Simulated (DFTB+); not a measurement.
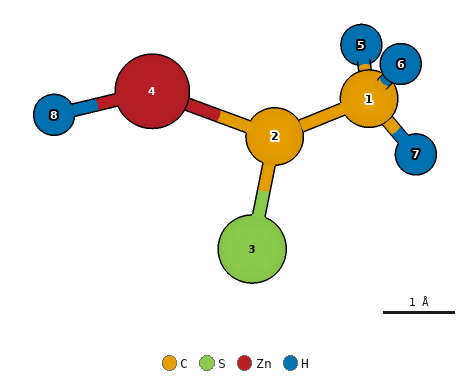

The structure (ball-and-stick view, seen at a tilt; atoms are numbered from 1 in the order of the input). Sticks mark near contacts.

## Energy and gradient calculation of C2H4SZn

- system: C2H4SZn, SMILES C[C](=S)[ZnH]
- method: DFTB2, U-SCC (DFTB+ 25.1)

The geometry comes from this level: GFN2-xTB.

## Input file (dftb_in.hsd)
```
Geometry = GenFormat {
  <<< "geo.gen"
}

Hamiltonian = DFTB {
  SCC = Yes
  SlaterKosterFiles = Type2FileNames {
    Prefix = "slakos/"
    Separator = ""
    Suffix = ".spl"
    LowerCaseTypeName = Yes
  }
  MaxAngularMomentum {
    C = "p"
    S = "d"
    Zn = "d"
    H = "s"
  }
  Charge = 0
  SCCTolerance = 1e-08
  MaxSCCIterations = 300
  Filling = Fermi {
    Temperature [Kelvin] = 300
  }
  SpinPolarisation = Colinear {
    UnpairedElectrons = 0
  }
  SpinConstants {
    ShellResolvedSpin = No
    C = -0.023
    S = -0.016
    Zn = -0.017
    H = -0.072
  }
}

Analysis {
  PrintForces = Yes
}

Options {
  WriteResultsTag = Yes
}

ParserOptions {
  ParserVersion = 14
}
```

## File geo.gen
```
8 C
C S Zn H
   1  1      0.174230      1.243480     -0.250110
   2  1      0.185760     -0.215240      0.028910
   3  2      1.616290     -1.002350      0.166840
   4  3     -1.105640     -1.707740      0.348550
   5  4     -0.341830      1.430830     -1.193250
   6  4     -0.388430      1.763950      0.525850
   7  4      1.185860      1.647850     -0.303120
   8  4     -1.326240     -3.160770      0.676320
```

Hardware: 1 thread of Intel Xeon (Granite Rapids), 64 GiB of memory available, shared host.

Run as:
```bash
dftb+ > dftb.out
```

## The program's output
```
|  DFTB+ development version (commit: a23bfb2)

Reading input file 'dftb_in.hsd'
Parser version: 14

--------------------------------------------------------------------------------
Reading SK-files:
./slakos/cc.spl
./slakos/cs.spl
./slakos/czn.spl
./slakos/ch.spl
./slakos/ss.spl
./slakos/szn.spl
./slakos/sh.spl
./slakos/znzn.spl
./slakos/znh.spl
./slakos/hh.spl
Done.

Processed input in HSD format written to 'dftb_pin.hsd'

Starting initialization...
--------------------------------------------------------------------------------
OpenMP threads:              1
Chosen random seed:          1149197273
Current stacksize:           unlimited
Mode:                        Static calculation
Self consistent charges:     Yes
SCC-tolerance:                 0.100000E-07
Max. scc iterations:                    300
Shell resolved Hubbard:      No
Spin polarisation:           Yes
Nr. of up electrons:            15.000000
Nr. of down electrons:          15.000000
Periodic boundaries:         No
Electronic solver:           Relatively robust
Mixer:                       Broyden mixer
Mixing parameter:                  0.200000
Nr. of chrg. vec. in memory:            300
Max. SCC-cycles:                        300
Electronic temperature:              0.950045E-03 H      0.258520E-01 eV
Initial charges:             Set automatically (system chrg:   0.000E+00)
Included shells:             C:  s, p
                             S:  s, p, d
                            Zn:  s, p, d
                             H:  s
Spin coupling constants:     C   1(s)-1(s):  -0.230000E-01
                             C   1(s)-2(p):  -0.230000E-01
                             C   2(p)-1(s):  -0.230000E-01
                             C   2(p)-2(p):  -0.230000E-01
                             S   1(s)-1(s):  -0.160000E-01
                             S   1(s)-2(p):  -0.160000E-01
                             S   1(s)-3(d):  -0.160000E-01
                             S   2(p)-1(s):  -0.160000E-01
                             S   2(p)-2(p):  -0.160000E-01
                             S   2(p)-3(d):  -0.160000E-01
                             S   3(d)-1(s):  -0.160000E-01
                             S   3(d)-2(p):  -0.160000E-01
                             S   3(d)-3(d):  -0.160000E-01
                             Zn  1(s)-1(s):  -0.170000E-01
                             Zn  1(s)-2(p):  -0.170000E-01
                             Zn  1(s)-3(d):  -0.170000E-01
                             Zn  2(p)-1(s):  -0.170000E-01
                             Zn  2(p)-2(p):  -0.170000E-01
                             Zn  2(p)-3(d):  -0.170000E-01
                             Zn  3(d)-1(s):  -0.170000E-01
                             Zn  3(d)-2(p):  -0.170000E-01
                             Zn  3(d)-3(d):  -0.170000E-01
                             H   1(s)-1(s):  -0.720000E-01
Extra options:
                             Mulliken analysis
                             Force calculation
Force type                   original

--------------------------------------------------------------------------------

***  Geometry step: 0

 iSCC Total electronic   Diff electronic      SCC error
    1   -0.11685339E+02    0.00000000E+00    0.52283051E+00
    2   -0.11579677E+02   -0.11685339E+02    0.58584733E+00
    3   -0.11703237E+02    0.10566216E+00    0.12298147E+00
    4   -0.11710121E+02   -0.12355970E+00    0.41647656E-01
    5   -0.11710556E+02   -0.68844315E-02    0.17952388E-01
    6   -0.11710653E+02   -0.43478145E-03    0.44835459E-02
    7   -0.11710655E+02   -0.97675202E-04    0.13867676E-02
    8   -0.11710656E+02   -0.12682631E-05    0.31490850E-03
    9   -0.11710656E+02   -0.94923956E-06    0.53196993E-03
   10   -0.11710656E+02    0.16325178E-07    0.11517376E-03
   11   -0.11710656E+02   -0.90165839E-07    0.46680357E-04
   12   -0.11710656E+02   -0.42882338E-08    0.70998292E-06
   13   -0.11710656E+02   -0.80502893E-09    0.48831919E-06
   14   -0.11710656E+02   -0.87041485E-13    0.71982768E-07
   15   -0.11710656E+02   -0.72830630E-13    0.14567667E-08

Total Energy:                      -11.6015476854 H         -315.6942 eV
Extrapolated to 0K:                -11.6015476854 H         -315.6942 eV
Total Mermin free energy:          -11.6015476854 H         -315.6942 eV
Force related energy:              -11.6015476854 H         -315.6942 eV

--------------------------------------------------------------------------------
--------------------------------------------------------------------------------
SCC                                    +       0.01 ( 83.0%)       0.01 ( 83.3%)
--------------------------------------------------------------------------------
Missing                                +       0.00 ( 17.0%)       0.00 ( 16.7%)
Total                                  =       0.01 (100.0%)       0.01 (100.0%)
--------------------------------------------------------------------------------
```

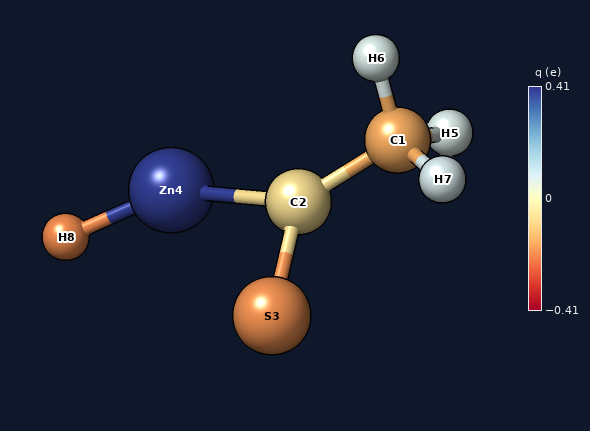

Mulliken charges, as the colour of each atom (ball-and-stick view, seen at a tilt; atoms are numbered from 1 in the order of the input). By element: C −0.16 to −0.07, S −0.19, Zn +0.39 and H −0.20 to +0.08 e.

## Key numbers

- outcome: converged
- total energy: −11.601548 hartree
- basis functions: 30
- largest force: 0.678 eV/Å
- HOMO: −5.07 eV
- LUMO: −3.52 eV
- dipole moment: 2.79 D
- peak memory: 0.067 GiB

The DFTB+ run behind this (8 atoms in its input) took 0.1 s of wall time on one thread of Intel Xeon 6975P-C (Granite Rapids). The machine was shared with other jobs, which can slow a run.
